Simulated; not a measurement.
# HfS2/HfS2 (1T bilayer): the gap up the ladder of methods

Aim: the gap of HfS2/HfS2 (1T bilayer) at several levels of theory on one structure, with the time that each takes.

Calculated with an electronic-structure code; density functionals, hybrids and G0W0, plane waves, PAW.

## 1. The starting structure

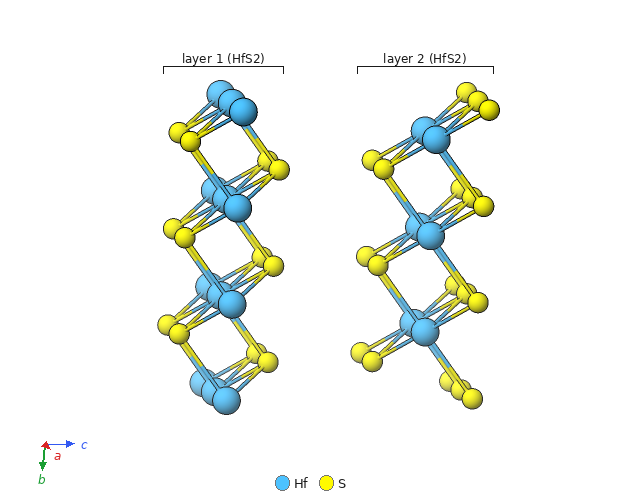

The cell as given, from the side, with the c axis across the page (hafnium blue, sulfur yellow). 2×3×1 cells are drawn. Bonds to atoms that aren't drawn are left out. Some periodic images of atoms are drawn too.

The cell holds 6 atoms: 2 Hf and 4 S. Cell: a = 3.569 Å, b = 3.569 Å, c = 41.200 Å, α = 90.0°, β = 90.0°, γ = 120.0°. Regions: layer 1 (HfS2), 3 atoms (1 Hf and 2 S); layer 2 (HfS2), 3 atoms (1 Hf and 2 S). Vacuum lies along c.

The structure was relaxed with PBEsol-D3(BJ). At the settings of the band run the largest force is still 0.07 eV/Å. The runs that relaxed it are not among those shown. Spin-orbit coupling is left out unless a step names it. The Coulomb interaction is cut off across the vacuum.

The logs state that the PAW files were generated under PBE.

## 2. PBEsol on the 6×6×1 mesh

Levels along a band path and on the mesh show where this functional puts the band edges.

This step: DFT, PBEsol, plane waves, PAW; PAW set soft_1.

Input file input.yaml:

```yaml
crystal:
  lattice:
    - [3.5688678233, 0.0, 0.0]
    - [-1.7844339116, 3.0907301977, 0.0]
    - [0.0, 0.0, 41.2]
  atoms:
    - { symbol: Hf, position: [0.0, 0.0, 0.4258347697] }
    - { symbol: S, position: [0.3333333333, 0.6666666667, 0.4609932661] }
    - { symbol: S, position: [0.6666666667, 0.3333333333, 0.3905343352] }
    - { symbol: Hf, position: [0.6666666667, 0.3333333333, 0.5741652303] }
    - { symbol: S, position: [0.0, 0.0, 0.6094656648] }
    - { symbol: S, position: [0.3333333333, 0.6666666667, 0.5390067339] }
  periodic: [true, true, false]
kpoints:
  mp_grid: { grid: [6, 6, 1] }
  band_path:
    path:
      - [0, 0, 0]
      - [0.5, 0, 0]
      - [0.3333333333333, 0.3333333333333, 0]
      - [0, 0, 0]
    npoints: 10
hamiltonian:
  xc: pbesol
  pseudopotentials: { kind: paw, paw: { folder: soft_1 }, xc_functional: pbe }
scf:
  occupations: { method: fermi_dirac, width: 0.02 }
  n_extra_bands: 6
output:
  eigenvalues: true
  forces: true
  stress: true
  write_density: true
  write_potential: true
  elf: true
  volumetric_format: npy
```

Command:

```sh
$ dft run input.yaml --threads 8 --pin off --max-ram 17510MiB --backend cpu --events-out ev --progress --plain --runs-dir out
```

Numbers of over 12 decimals in the logs are rounded to 6 here.

The program printed:

```text
scf.n_extra_bands = 6 over 38 filled bands (N_el = 76.0): the run solves 44 bands
Engine: dft, aarch64-unknown-linux-gnu
Pseudopotentials: kind: paw
Pseudopotential: Hf, paw, valence charge 26, recommended cutoff 420 eV (normal), soft_1/Hf.paw
Pseudopotential: S, paw, valence charge 6, recommended cutoff 420 eV (normal), soft_1/S.paw
Functional definition: PBEsol
  exchange = pbesol_x
  correlation = pbesol_c
Crystal: 6 atoms, lattice volume = 454.453 Å³
Basis set: ecut = 420 eV, 8759 PW (Γ), exchange–correlation on 48×48×576 points (8 copies of the dense FFT grid, shifted against one another)
Bands: 44, of which v1, the nominal top of the filled ones, is band 38 counted from 1 (37 counted from 0)
Symmetry: 12 space group operations
Space group: P-3m1 (ITA 164), of the structure as read, at distance tolerance 7.7e-5 Å
k-points: 7 of 36
Non-local potential: Hf, projectors of the file, l = 0: 3, l = 1: 2, l = 2: 2, l = 3: 3
Non-local potential: S, projectors of the file, l = 0: 2, l = 1: 2, l = 2: 1
PAW form: soft (Blöchl's): semilocal exchange-correlation on the pseudo side does not see the compensation charge
PAW frozen core: Hf, regenerated for the run's functional, and the local potential with it (the file was generated under x = pbe(κ = 0.804, μ = 0.219515), c = pbe(β = 0.066725))
PAW frozen core: S, regenerated for the run's functional, and the local potential with it (the file was generated under x = pbe(κ = 0.804, μ = 0.219515), c = pbe(β = 0.066725))
PAW one-centre angular grid: Hf, 590 points (default); XC on 64 Gauss nodes
PAW one-centre angular grid: S, 110 points (default); XC on 64 Gauss nodes
Initial density: superposition of atomic densities (neutral atoms: chi_scale 0, normalization atom)
Initial wavefunctions: pseudopotential atomic-orbital guess
Functional: x = pbesol(κ = 0.804, μ = 0.123457), c = pbesol(β = 0.046)
SCF iter   1: F=—  HF=-34748.141082 eV  |F-HF|=—  |Δ(HF+E_count)|=         —  Δρ=2.69e-2  dr2=4.90e0  ethr=3.10e-3  ⟨swp⟩=17.0  Hψ=2098  notcnv=0
preconditioner: auto → Resta (q_TF=auto, 2.025 Å⁻¹)  ε∞=2.5  [insulator: Δε(μ)=1.726 eV  Ē_g=10.946 eV  σ=0.020 eV  W_gap=1.00  n_scr=26 (ndim 8)  ℏωp=13.5 eV  f_vac=0.695  D(μ)=0.00/eV (n_scr^D=0)  ε∞_Penn≈2.5  vacuum switching on, ρ_ref=8.7e-3 e/Å³]
SCF iter   2: F=—  HF=-34746.696370 eV  |F-HF|=—  |Δ(HF+E_count)|=    1.44e0  Δρ=1.05e-2  dr2=5.65e-1  ethr=3.10e-3  ⟨swp⟩=4.3  Hψ=735  notcnv=0  defer=11
SCF iter   3: F=—  HF=-34746.578627 eV  |F-HF|=—  |Δ(HF+E_count)|=   1.18e-1  Δρ=5.08e-3  dr2=1.10e-1  ethr=7.43e-4  ⟨swp⟩=3.4  Hψ=717  notcnv=0  defer=11
SCF iter   4: F=—  HF=-34746.567688 eV  |F-HF|=—  |Δ(HF+E_count)|=   1.09e-2  Δρ=2.13e-3  dr2=1.41e-2  ethr=1.45e-4  ⟨swp⟩=3.6  Hψ=716  notcnv=0  defer=11
SCF iter   5: F=—  HF=-34746.570283 eV  |F-HF|=—  |Δ(HF+E_count)|=   2.59e-3  Δρ=5.97e-4  dr2=1.13e-2  ethr=1.85e-5  ⟨swp⟩=3.7  Hψ=724  notcnv=0  defer=11
SCF iter   6: F=—  HF=-34746.568993 eV  |F-HF|=—  |Δ(HF+E_count)|=   1.29e-3  Δρ=2.26e-4  dr2=9.31e-4  ethr=1.49e-5  ⟨swp⟩=3.1  Hψ=517  notcnv=0  defer=11
SCF iter   7: F=—  HF=-34746.568989 eV  |F-HF|=—  |Δ(HF+E_count)|=   4.45e-6  Δρ=1.18e-4  dr2=6.03e-5  ethr=1.23e-6  ⟨swp⟩=3.1  Hψ=694  notcnv=0  defer=11
SCF iter   8: F=—  HF=-34746.569179 eV  |F-HF|=—  |Δ(HF+E_count)|=   1.90e-4  Δρ=4.76e-5  dr2=1.40e-5  ethr=7.93e-8  ⟨swp⟩=3.0  Hψ=688  notcnv=0  defer=11
SCF iter   9: F=—  HF=-34746.569195 eV  |F-HF|=—  |Δ(HF+E_count)|=   1.67e-5  Δρ=9.29e-6  dr2=5.35e-7  ethr=1.84e-8  ⟨swp⟩=3.0  Hψ=685  notcnv=0  defer=11
SCF iter  10: F=-34746.569196 eV  HF=-34746.569196 eV  |F-HF|=8.33e-9  |Δ(HF+E_count)|=   3.52e-7  Δρ=3.04e-6  dr2=3.23e-8  ethr=1.32e-10  ⟨swp⟩=29.3  Hψ=3987  notcnv=0
SCF 1 converged in 10 iterations: F = -34746.569196 eV  dr2 = 3.23e-8
[...]
NSCF: frozen V_eff on 31 k-points
WARN: The input density's exchange-correlation potential varies sharply where the density is thin. Do not read a vacuum level from v_tot or v_xc, or from such a field of the output density. On a cell that repeats whose density bears no net charge and no dipole along the vacuum's axis use v_es (v_loc + v_h of the components); under efield.dipole_correction with no amplitude use v_es + v_field, which holds any external [...]
SCF converged after 10 iterations
Free energy (F): -34746.569196 eV
Harris-Foulkes:  -34746.569196 eV  (|F-HF|=8.33e-9)
Internal energy: -34746.569196 eV  (E = F + TS)
E sigma→0 (E₀):  -34746.569196 eV
Fermi energy:    -5.791691 eV
--- Per-component energies (eV) ---
  E_band       = -1574.397439
  E_kinetic    = 1236.323444
  E_local      = -332373.973014  (includes V_loc(G=0)·N_el)
  E_nonlocal   = 274.867554
  E_hartree    = 165146.425331
  E_xc         = -881.034478
  E_vxc        = -839.198009  (∫ρ·V_xc dr)
  E_paw        = -17523.439898  (= ΣΔE_a)
  E_vpaw       = -165.236524  (= ΣTr[D̂ρ^β])
  E_aug_tail   = 0.000174  (compensation charges beyond the density's cutoff)
  E_ewald      = 149371.511782
  E_core_change = 2.749910  (= ΣΔE_core)
  E_smearing   = -0.000000  (= −TS)
  E_closure    = -0.000000  (closes the sum)
  Σ components = -34746.569196   (vs F -34746.569196, Δ=0.00e0)
--- Forces (eV/Å), atoms counted from 1 ---
  atom   1  Hf     0.00000000    -0.00000000    -0.07222519
  atom   2  S      0.00000000    -0.00000000    -0.03219631
  atom   3  S     -0.00000000     0.00000000    -0.05508497
  atom   4  Hf    -0.00000000     0.00000000     0.07222519
  atom   5  S      0.00000000    -0.00000000     0.05508497
  atom   6  S     -0.00000000     0.00000000     0.03219631
  max |Σ_I F_I| component: 2.78e-17 eV/Å
--- 2D stress c σ (N/m, compression-positive) ---
        2.167857       0.000000       0.000000
        0.000000       2.167857       0.000000
        0.000000       0.000000       0.000000
  P = ½ c Tr σ = 2.1679 N/m
--- Band table (eV; the first three rows and the last of 7) ---
  k-point 0: bands = [... 34 lower, -6.3155, -6.3155, -6.2210, -6.2210, -4.3149, -4.3149, -4.3123, -4.3123, ... 2 higher]
  k-point 1: bands = [... 34 lower, -7.2364, -6.9465, -6.8673, -6.4659, -4.5115, -4.4441, -3.4941, -3.4619, ... 2 higher]
  k-point 2: bands = [... 34 lower, -7.5554, -7.4024, -7.3201, -6.9933, -5.1392, -4.9365, -2.5293, -2.4901, ... 2 higher]
  k-point 6: bands = [... 34 lower, -8.3003, -8.2135, -8.2135, -7.7334, -3.5042, -3.5042, -2.8704, -2.7034, ... 2 higher]
```

The job ended after 5 s (8 threads of Arm Neoverse V1, shared host; peak memory 1.2 GiB; 36 s of CPU time).

This step gave:

| Property | Result |
| --- | --- |
| filled bands | 38 |
| gap | 0.8666 eV |
| valence top at | Γ |
| conduction bottom at | M |
| least direct gap | 1.738 eV |
| cell height | 41.2 Å |
| thickness between outer atoms | 9.020 Å |
| ionisation potential (top face) | 6.221 eV |
| electron affinity (top face) | 5.354 eV |

Over mesh and path the gap is 0.867 eV, from k = Γ to k = (0.500, 0.000, 0.000). The least direct gap found is 1.738 eV, at k = (0.250, 0.000, 0.000). The program's warnings for this run: xc potential rough in thin density.

## 3. PBEsol+SOC on the 6×6×1 mesh

This run has two-component orbitals with spin-orbit coupling.

This step: DFT, PBEsol with spin-orbit coupling, plane waves, PAW; PAW set soft_1.

input.yaml: that of step 2 with these lines changed.

```diff
@@ -17,13 +17,16 @@
     path:
-      - [0, 0, 0]
-      - [0.5, 0, 0]
-      - [0.3333333333333, 0.3333333333333, 0]
-      - [0, 0, 0]
-    npoints: 10
+      - [0.0, 0.0, 0.0]
+      - [0.5, 0.0, 0.0]
+      - [0.3333333333, 0.3333333333, 0.0]
+      - [0.25, 0.0, 0.0]
+    npoints: 1
 hamiltonian:
   xc: pbesol
-  pseudopotentials: { kind: paw, paw: { folder: soft_1 }, xc_functional: pbe }
+  pseudopotentials: { kind: paw_fr, paw: { folder: soft_1 }, xc_functional: pbe }
 scf:
   occupations: { method: fermi_dirac, width: 0.02 }
-  n_extra_bands: 6
+  n_extra_bands: 12
+magnetization:
+  noncollinear: true
+  spin_orbit: true
 output:
@@ -32,5 +35 @@
   stress: true
-  write_density: true
-  write_potential: true
-  elf: true
-  volumetric_format: npy
```

The program printed:

```text
[...]
non-collinear run that drives no moment, with spin-orbit: no starting moment large enough to seed its density (crystal.atoms[].spin), no starting occupations that ask for one, no magnetisation constraint and no magnetic field, so the semilocal B_xc is pinned to zero
Crystal: 6 atoms, lattice volume = 454.453 Å³
Basis set: ecut = 420 eV, 8759 PW (Γ), exchange–correlation on 48×48×576 points (8 copies of the dense FFT grid, shifted against one another)
Bands: 88, of which v1, the nominal top of the filled ones, is band 76 counted from 1 (75 counted from 0)
Symmetry: 12 space group operations + 12 with time reversal
[...]
k-points: 7 of 36
Projection manifold: j_resolved (fully-relativistic pseudo-atomic orbitals)
[...]
atom   2  S      0.00000000    -0.00000000    -0.04644977
  atom   3  S     -0.00000000     0.00000000    -0.04094135
  atom   4  Hf    -0.00000000     0.00000000     0.07263545
  atom   5  S      0.00000000    -0.00000000     0.04094135
  atom   6  S     -0.00000000     0.00000000     0.04644977
  max |Σ_I F_I| component: 1.39e-17 eV/Å
--- 2D stress c σ (N/m, compression-positive) ---
        1.956498       0.000000       0.000000
        0.000000       1.956498       0.000000
        0.000000       0.000000       0.000000
  P = ½ c Tr σ = 1.9565 N/m
--- Band table (eV; the first three rows and the last of 7) ---
  k-point 0: bands = [... 72 lower, -6.2475, -6.2475, -6.1515, -6.1515, -4.3492, -4.3492, -4.3233, -4.3233, ... 8 higher]
  k-point 1: bands = [... 72 lower, -6.8525, -6.8525, -6.4581, -6.4581, -4.5084, -4.5084, -4.4414, -4.4414, ... 8 higher]
  k-point 2: bands = [... 72 lower, -7.2948, -7.2948, -6.9779, -6.9779, -5.1318, -5.1318, -4.9309, -4.9309, ... 8 higher]
  k-point 6: bands = [... 72 lower, -8.1775, -8.1775, -7.7286, -7.7286, -3.5092, -3.5092, -3.5084, -3.5084, ... 8 higher]
[key lines of the parts left out:]
SCF converged after 11 iterations
Magnetization: |M| = 0.0000 μB,  M = (+0.0000, +0.0000, +0.0000) μB
Free energy (F): -34783.053677 eV
Fermi energy:    -5.760446 eV
```

It took 26 s on 8 threads; peak memory 3.2 GiB.

This step gave:

```
gap                             : 0.8039 eV
valence top at                  : Γ
conduction bottom at            : M
least direct gap                : 1.739 eV
cell height                     : 41.2 Å
thickness between outer atoms   : 9.020 Å
ionisation potential (top face) : 6.151 eV
electron affinity (top face)    : 5.348 eV
```

Over mesh and listed points the gap is 0.804 eV, from k = Γ to k = (0.500, 0.000, 0.000). The least direct gap found is 1.739 eV, at k = (0.250, 0.000, 0.000). PBEsol+SOC against PBEsol: 0.804 − 0.867 = −0.063 eV, with the same mesh, set of files (read in its fully relativistic form for the spin-orbit run) and cutoff, and both edges at the same k points. The spin-orbit run sees mesh and listed points alone, so its gap is an upper bound: the coupling can move an edge off these points, and the change over the zone, its sign included where it is small, is not known.

## 4. HSE06 on the 6×6×1 mesh

HSE06 mixes in a quarter of exact exchange at short range.

This step: DFT, HSE06, plane waves, PAW; PAW set soft_1.

input.yaml, the sections that differ from step 3:

```yaml
hamiltonian:
  xc: hse06
  pseudopotentials: { kind: paw, paw: { folder: soft_1 } }
scf:
  occupations: { method: fixed }
  n_extra_bands: 6
output:
  eigenvalues: true
  write_density: true
  write_potential: true
  elf: true
  volumetric_format: npy
# crystal, kpoints: as in step 3
# magnetization: removed
```

The program printed:

```text
[...]
davidson cushion auto → on  (no smearing: the cushion is to keep the highest requested band from converging to the state above it; pin scf.eigensolver.cushion to override)
Crystal: 6 atoms, lattice volume = 454.453 Å³
Basis set: ecut = 420 eV, 8759 PW (Γ)
Bands: 44, of which v1, the nominal top of the filled ones, is band 38 counted from 1 (37 counted from 0)
Symmetry: 12 space group operations
[...]
k-points: 7 of 36
[...]
k-point 0: bands = [... 34 lower, -6.9679, -6.9679, -6.8688, -6.8688, -3.9255, -3.9255, -3.9217, -3.9217, ... 2 higher]
  k-point 1: bands = [... 34 lower, -7.9446, -7.6073, -7.5201, -7.1166, -4.1606, -4.0883, -3.0616, -3.0327, ... 2 higher]
  k-point 2: bands = [... 34 lower, -8.3060, -8.1557, -8.0674, -7.6799, -4.8436, -4.6442, -1.9768, -1.9336, ... 2 higher]
  k-point 6: bands = [... 34 lower, -9.1450, -9.0734, -9.0734, -8.5037, -3.0365, -3.0365, -2.3792, -2.1957, ... 2 higher]
  the weakly bound empty levels are not read free of the cell's end (exact_exchange)
[key lines of the parts left out:]
Free energy (F): -35065.198393 eV
Fermi energy:    -6.868790 eV
```

The job ended after 95 s (8 threads; peak memory 7.3 GiB; 11 min of CPU time).

Numbers from this step:

* gap: 1.777 eV
* valence top at: Γ
* conduction bottom at: M
* least direct gap: 2.723 eV
* ionisation potential (top face): 6.869 eV
* electron affinity (top face): 5.091 eV
* exact-exchange fraction: 0.25

Over mesh and listed points the gap is 1.777 eV, from k = Γ to k = (0.500, 0.000, 0.000). The least direct gap found is 2.723 eV, at k = (0.250, 0.000, 0.000). HSE06 against PBEsol: 1.777 − 0.867 = +0.910 eV, with the same mesh, files and cutoff, and both edges at the same k points. The program's warnings for this run: xc potential rough in thin density.

[end of part 1 of 2]

[Paths, hosts, dates, memory and timing lines, banners, echoed tables and standing remarks are left out of the program output.]

[Logs are printed without paths, hosts, clocks, repeated set-up lines and the standing remarks that a program may print on its own settings, such as how far it seeks lower states.]

[Runs of the session that timed out or met a known fault of the program may be left out.]

[Cells called generated may have been cut or substituted from an entry of the Crystallography Open Database or the Materials Project.]

[Hosts, paths, dates, database ids (printed as entryN), source tags and the programs' standing remarks are cut or masked in the printed files.]
